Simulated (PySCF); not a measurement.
C$_{5}$H$_{8}$O$_{2}$: NMR shielding calculation

C$_{5}$H$_{8}$O$_{2}$, SMILES CC(=O)CCC=O, computed with GIAO WP04/pcSseg-1 NMR shielding, non-relativistic, gas phase (PySCF 2.14.0).

The geometry comes from this level: PBE0-D3(BJ)/def2-SVP. Figures and captions count atoms from 1; the log counts them from 0 in places.

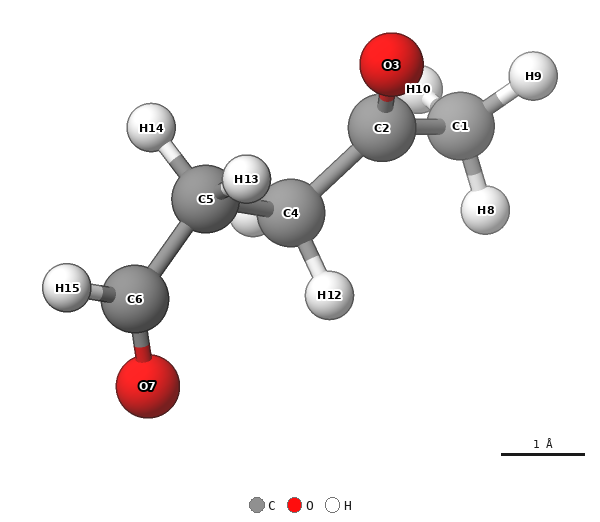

Figure 1. The structure as given in the input (ball-and-stick view, seen at a tilt; atoms are numbered from 1 in the order of the input).

## Input file
```
{"job": {"xc": "WP04", "basis": "pcSseg-1", "kind": "nmr", "pop": false}, "charge": 0, "multiplicity": 1}
C      2.464031    -0.245029     0.171793
C      1.179733     0.354372    -0.342525
O      1.171831     1.264216    -1.137886
C     -0.101122    -0.245523     0.195536
C     -1.342086     0.251734    -0.510508
C     -2.612980    -0.004640     0.242539
O     -2.669507    -0.467005     1.351675
H      2.425068    -0.408464     1.259359
H      3.309165     0.403890    -0.088495
H      2.613618    -1.232079    -0.296526
H     -0.029428    -1.346147     0.168616
H     -0.161482    -0.005632     1.272616
H     -1.267936     1.340325    -0.690141
H     -1.444669    -0.175929    -1.523531
H     -3.549382     0.284000    -0.304382
```

The first line tells a small driver script what to run in PySCF; the rest is the geometry in Å.

Run on 1 CPU thread, shared host.

Launch command:
```bash
OMP_NUM_THREADS=1 python <driver script> task.json out
```

## Output
```
coarse grid: 12568 points
cycle   1  E = -353.0937123379  dE =  9.575e-01  |g| = 1.476e+00  |ddm| = 3.465e+00
cycle   2  E = -351.3147285171  dE =  1.779e+00  |g| = 3.215e+00  |ddm| = 5.054e+00
cycle   3  E = -353.4627284306  dE = -2.148e+00  |g| = 3.826e-01  |ddm| = 4.407e+00
cycle   4  E = -353.4922312232  dE = -2.950e-02  |g| = 1.706e-01  |ddm| = 4.114e-01
cycle   5  E = -353.4987083779  dE = -6.477e-03  |g| = 4.893e-02  |ddm| = 1.421e-01
cycle   6  E = -353.4990380916  dE = -3.297e-04  |g| = 2.656e-02  |ddm| = 4.808e-02
cycle   7  E = -353.4991684270  dE = -1.303e-04  |g| = 5.460e-03  |ddm| = 2.020e-02
cycle   8  E = -353.4991745161  dE = -6.089e-06  |g| = 1.316e-03  |ddm| = 5.404e-03
final grid: 121432 points
cycle   9  E = -353.5909520798  dE = -3.240e-05  |g| = 1.294e-02  |ddm| = 3.039e-02
cycle  10  E = -353.5908251235  dE =  1.270e-04  |g| = 2.887e-02  |ddm| = 2.638e-02
cycle  11  E = -353.5909839319  dE = -1.588e-04  |g| = 2.779e-03  |ddm| = 2.011e-02
cycle  12  E = -353.5909855911  dE = -1.659e-06  |g| = 2.379e-04  |ddm| = 2.201e-03
cycle  13  E = -353.5909856027  dE = -1.156e-08  |g| = 9.335e-05  |ddm| = 3.641e-04
cycle  14  E = -353.5909856047  dE = -1.992e-09  |g| = 2.608e-05  |ddm| = 9.658e-05
cycle  15  E = -353.5909856048  dE = -7.083e-11  |g| = 1.916e-05  |ddm| = 2.829e-05
```

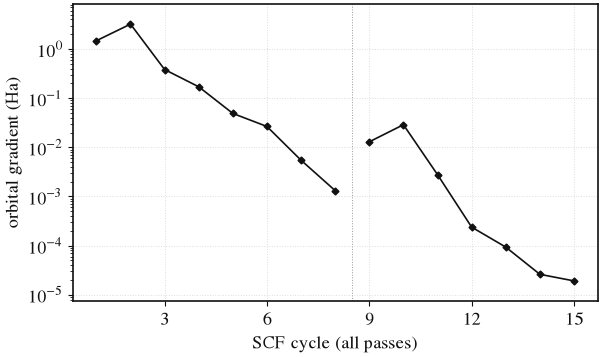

Figure 2. Convergence of the self-consistent field: orbital gradient against the SCF cycle. The dotted line marks the change from a coarse to the final integration grid. The first 8 cycles use a coarse grid, the final grid takes over at cycle 9, and the field converges after 15 cycles in all.

```
converged SCF energy = -353.5909856048

GIAO shielding tensors (ppm)
atom      isotropic    diamagn.    paramagn.     s11        s22        s33       span
  0 C      140.982     251.795    -110.813    122.421    124.686    175.838     53.417
  1 C      -39.628     252.124    -291.752   -126.550    -80.020     87.686    214.236
  2 O     -318.834     404.682    -723.516   -874.685   -426.435    344.619   1219.305
  3 C      135.246     257.017    -121.771    113.259    126.869    165.611     52.352
  4 C      131.134     253.372    -122.238    103.063    126.249    164.088     61.025
  5 C      -31.742     246.859    -278.601   -133.536    -44.703     83.012    216.548
  6 O     -329.098     404.478    -733.576   -906.240   -449.651    368.598   1274.838
  7 H       29.304      30.353      -1.049     26.165     29.684     32.064      5.899
  8 H       29.548      27.736       1.811     26.339     28.127     34.178      7.839
  9 H       29.493      29.384       0.109     26.973     28.566     32.940      5.967
 10 H       29.293      34.568      -5.275     25.903     29.225     32.752      6.849
 11 H       28.764      34.260      -5.496     25.039     29.546     31.707      6.668
 12 H       28.533      32.118      -3.585     25.529     28.147     31.922      6.393
 13 H       29.317      31.792      -2.475     26.196     28.210     33.544      7.348
 14 H       22.057      24.985      -2.927     20.245     20.555     25.372      5.127
```

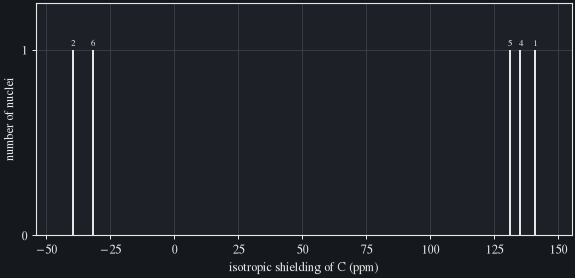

Figure 3. Isotropic shieldings of the carbon nuclei in this fixed geometry, labelled by atom number; shielding grows to the right, so chemical shift grows to the left. The least shielded is C2 (−39.6 ppm), the most shielded C1 (141.0 ppm).

## Summary

- outcome: converged
- total energy: −353.590986 hartree
- HOMO: −8.60 eV
- LUMO: −3.05 eV
- dipole moment: 1.52 D
- isotropic shielding, C: −39.6 to 141.0 ppm
- isotropic shielding, O: −329.1 to −318.8 ppm
- isotropic shielding, H: 22.1 to 29.5 ppm
- wall time: 45 s
- peak memory: 0.96 GiB

Hardware: one thread of Intel Xeon at 2.5 GHz. The machine was shared with other jobs.
